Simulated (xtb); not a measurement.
# C2HF2Sn (SMILES C#[C][Sn]([F])[F]): GFN2-xTB

What is the adiabatic ionisation energy of C2HF2Sn at GFN2-xTB? 

The results are computed with xtb 6.7.1.

7 further runs of the same task are left out: 2 that didn't finish, 5 set aside as unsound or not needed.

## Step 1: The structure to begin with

The species is C2HF2Sn (6 atoms), meant as a doublet with charge 0. As SMILES, `C#[C][Sn]([F])[F]`. Geometry: a rough force-field guess. The run starts from this shape.

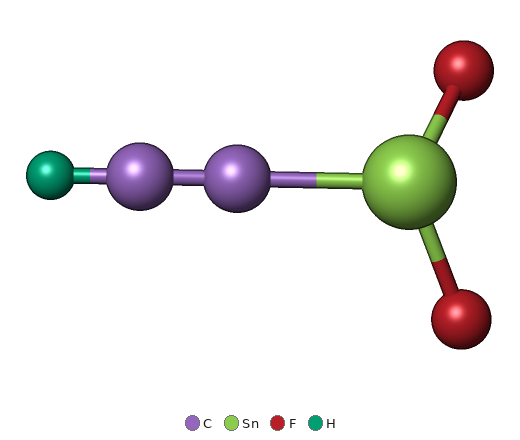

The structure, seen from a chosen angle (carbon purple, tin green, fluorine red, hydrogen teal).

## Step 2: A geometry optimisation at GFN2-xTB

detailed.inp reads:

```
$chrg 0
$spin 1
$end
```

coord reads:

```
$coord
     -0.377567279700      1.212448281560      3.355964624723  c
      0.091462744432      0.282703028244      1.370618358191  c
      1.021396970360     -1.461136239561     -2.060557366292  sn
     -1.604944397645     -3.452529629691     -3.243336947695  f
      1.916938180820      1.084324850310     -4.563121673134  f
     -0.967728748421      2.213436209774      5.053316629862  h
$end
```

Launch:

```sh
xtb coord --input detailed.inp --gfn 2 --json -o > run.log
```

The log of the run:

```text
* xtb version 6.7.1
[...]
          :  # basis functions                  27          :
[...]
          :  # electrons                        27          :
[...]
          :  Hamiltonian                  GFN2-xTB          :
[...]
          :  net charge                          0          :
          :  unpaired electrons                  1          :
[...]
   *** convergence criteria satisfied after 17 iterations ***
[...]
   *** GEOMETRY OPTIMIZATION CONVERGED AFTER 29 ITERATIONS ***
[...]
   *** convergence criteria satisfied after 3 iterations ***
[...]
         ::                     SUMMARY                     ::
         :::::::::::::::::::::::::::::::::::::::::::::::::::::
         :: total energy             -16.322893602380 Eh    ::
         :: gradient norm              0.000292530659 Eh/a0 ::
         :: HOMO-LUMO gap              4.312991593312 eV    ::
         ::.................................................::
         :: SCC energy               -16.454312350916 Eh    ::
         :: -> isotropic ES           -0.005804194211 Eh    ::
         :: -> anisotropic ES          0.002467810976 Eh    ::
         :: -> anisotropic XC          0.003641204394 Eh    ::
         :: -> dispersion             -0.003062904639 Eh    ::
         :: repulsion energy           0.131418748536 Eh    ::
         :: add. restraining           0.000000000000 Eh    ::
         :: total charge               0.000000000020 e     ::
         :::::::::::::::::::::::::::::::::::::::::::::::::::::
[...]
        14        1.0000           -0.4194183             -11.4130 (HOMO)
        15                         -0.2609188              -7.1000 (LUMO)
[...]
     #   Z          covCN         q      C6AA      α(0)
     1   6 c        1.908    -0.047    32.363     9.188
     2   6 c        1.729    -0.083    33.615     9.381
     3  50 sn       2.095     0.673   417.986    43.659
     4   9 f        0.673    -0.332    12.716     4.210
     5   9 f        0.674    -0.333    12.726     4.211
     6   1 h        0.927     0.122     1.599     1.977
[...]
     #   Z sym  total        # sym  WBO       # sym  WBO       # sym  WBO
 ---------------------------------------------------------------------------
     1   6 c    3.963 --     2 c    2.903     6 h    0.922
     2   6 c    3.724 --     1 c    2.903     3 sn   0.526     4 f    0.138
                             5 f    0.137
     3  50 sn   2.400 --     5 f    0.880     4 f    0.879     2 c    0.526
     4   9 f    1.111 --     3 sn   0.879     2 c    0.138
     5   9 f    1.112 --     3 sn   0.880     2 c    0.137
     6   1 h    0.960 --     1 c    0.922
 ---------------------------------------------------------------------------
[...]
molecular dipole:
                 x           y           z       tot (Debye)
 q only:       -0.079       0.598       1.879
   full:       -0.025       0.599       2.058       5.447
molecular quadrupole (traceless):
[...]
          | TOTAL ENERGY              -16.322893602380 Eh   |
          | GRADIENT NORM               0.000292530659 Eh/α |
          | HOMO-LUMO GAP               4.312991593312 eV   |
           -------------------------------------------------
[...]
```

Standard error:

```text
normal termination of xtb
```

It took 0.12 s on 1 thread of Intel Xeon Platinum 8488C (Sapphire Rapids), shared host.

The path in brief:

| step | energy from the first frame kept (eV) |
| --- | --- |
| 0 | 0.0000 |
| 2 | -0.6525 |
| 4 | -0.7013 |
| 6 | -0.7093 |
| 8 | -0.7142 |
| 10 | -0.7166 |
| 12 | -0.7177 |
| 14 | -0.7188 |
| 16 | -0.7201 |
| 18 | -0.7212 |
| 20 | -0.7222 |
| 22 | -0.7227 |
| 24 | -0.7232 |
| 26 | -0.7235 |
| 28 | -0.7238 |

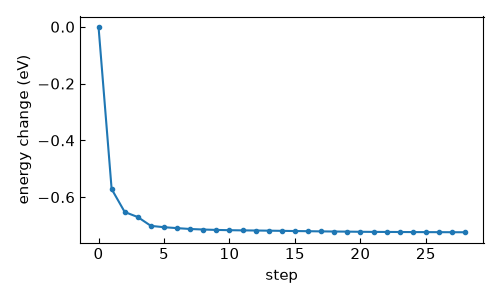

Energy along the run.

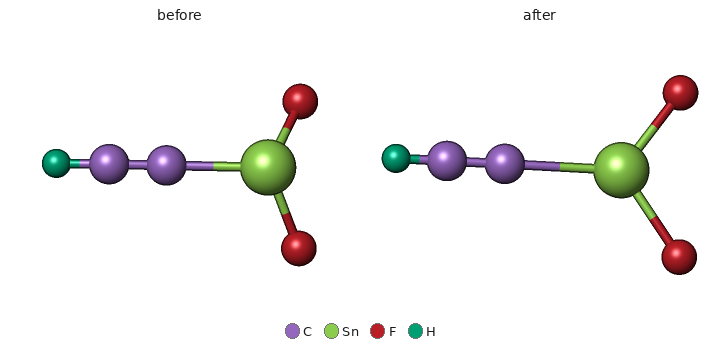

Before and after, at one scale.

After the run. Bond lengths: C1–C2 1.203 Å, C2–Sn3 2.434 Å, Sn3–F4 2.154 Å, Sn3–F5 2.152 Å, C1–H6 1.058 Å. Angles: C1–C2–Sn3 178.3°, C2–Sn3–F4 126.3°, C2–Sn3–F5 125.1°, F4–Sn3–F5 107.6°, C2–C1–H6 179.5°.

## Step 3: The singlet cation: a structure relaxation at GFN2-xTB

input.xyz reads:

```xyz
6

C     -0.25176     0.81490     2.08178
C     -0.06959     0.34034     0.99117
Sn     0.24573    -0.57569    -1.24168
F     -0.79349    -2.26334    -2.08499
F      1.31699     0.39388    -2.83689
H     -0.40578     1.22601     3.04450
```

Launch:

```sh
xtb --gfn 2 -o lax --wbo --chrg 1 -- input.xyz > xtb.out 2> xtb.err
```

The log of the run, cut to the lines that bear on the results:

```text
* xtb version 6.7.1
[...]
          :  # basis functions                  27          :
[...]
          :  # electrons                        26          :
[...]
          :  Hamiltonian                  GFN2-xTB          :
[...]
          :  net charge                          1          :
          :  unpaired electrons                  0          :
[...]
   *** convergence criteria satisfied after 31 iterations ***
[...]
   *** GEOMETRY OPTIMIZATION CONVERGED AFTER 7 ITERATIONS ***
[...]
   *** convergence criteria satisfied after 3 iterations ***
[...]
         ::                     SUMMARY                     ::
         :::::::::::::::::::::::::::::::::::::::::::::::::::::
         :: total energy             -15.795876184708 Eh    ::
         :: gradient norm              0.001267499112 Eh/a0 ::
         :: HOMO-LUMO gap              2.474450000333 eV    ::
         ::.................................................::
         :: SCC energy               -15.932511064446 Eh    ::
         :: -> isotropic ES            0.087378253567 Eh    ::
         :: -> anisotropic ES         -0.012193126668 Eh    ::
         :: -> anisotropic XC          0.001281486731 Eh    ::
         :: -> dispersion             -0.002796223556 Eh    ::
         :: repulsion energy           0.136634879738 Eh    ::
         :: add. restraining           0.000000000000 Eh    ::
         :: total charge               1.000000000000 e     ::
         :::::::::::::::::::::::::::::::::::::::::::::::::::::
[...]
        13        2.0000           -0.7177438             -19.5308 (HOMO)
        14                         -0.6268094             -17.0564 (LUMO)
[...]
molecular dipole:
                 x           y           z       tot (Debye)
 q only:       -0.126       0.417       1.130
   full:       -0.119       0.393       1.107       3.002
molecular quadrupole (traceless):
[...]
          | TOTAL ENERGY              -15.795876184708 Eh   |
          | GRADIENT NORM               0.001267499112 Eh/α |
          | HOMO-LUMO GAP               2.474450000333 eV   |
           -------------------------------------------------
[...]
```

Standard error:

```text
normal termination of xtb
```

Wall time 0.059 s (1 thread of Intel Xeon Platinum 8488C (Sapphire Rapids), shared host).

Step by step:

| step | energy from the first frame kept (eV) |
| --- | --- |
| 0 | 0.0000 |
| 1 | -0.1751 |
| 2 | -0.2952 |
| 3 | -0.3054 |
| 4 | -0.3188 |
| 5 | -0.3191 |
| 6 | -0.3196 |

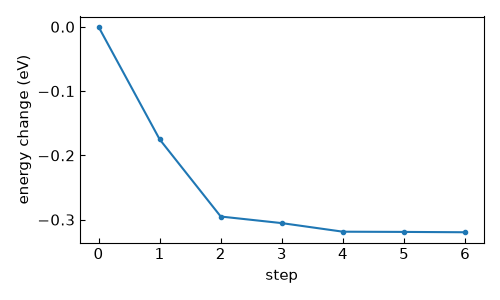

Energy along the run.

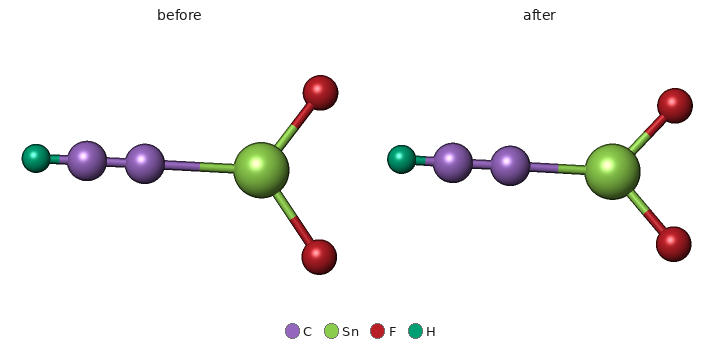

Before and after, at one scale.

After the run. Bond lengths: C1–C2 1.202 Å, C2–Sn3 2.143 Å, Sn3–F4 1.958 Å, Sn3–F5 1.957 Å, C1–H6 1.072 Å. Angles: C1–C2–Sn3 179.5°, C2–Sn3–F4 132.0°, C2–Sn3–F5 131.2°, F4–Sn3–F5 96.8°, C2–C1–H6 179.0°.

## Step 4: Summary of results

At GFN2-xTB:

| quantity | value |
| --- | --- |
| run 1, GFN2-xTB: total energy at the end | -16.32289 Eh |
| run 1, GFN2-xTB: dipole moment | 5.45 D |
| run 1, GFN2-xTB: HOMO energy (partly filled) | -11.41 eV |
| run 1, GFN2-xTB: LUMO energy | -7.10 eV |
| run 1, GFN2-xTB: dispersion energy | -8.04 kJ/mol |
| run 1, GFN2-xTB: mean polarisability (D4 model) | 72.6 bohr³ |
| singlet cation: total energy at the end | -15.79588 Eh |
| singlet cation: HOMO energy | -19.53 eV |
| singlet cation: LUMO energy | -17.06 eV |
| singlet cation: HOMO–LUMO gap | 2.47 eV |
| singlet cation: dispersion energy | -7.34 kJ/mol |
| singlet cation: mean polarisability (D4 model) | 67.2 bohr³ |
| adiabatic ionisation energy (to the singlet cation, no zero-point term) | 14.341 eV |

In words: No empirical shift is applied, and without it xTB methods put this difference several eV too high. The adiabatic ionisation energy (to the singlet cation, no zero-point term) is 14.34 eV (331 kcal/mol). The optimisation (run 1, GFN2-xTB) took 29 steps and changed the energy by -0.724 eV. Mulliken charges (run 1, GFN2-xTB) run from -0.33 on F5 to +0.67 on Sn3. The optimisation (singlet cation) took 7 steps and changed the energy by -0.320 eV.
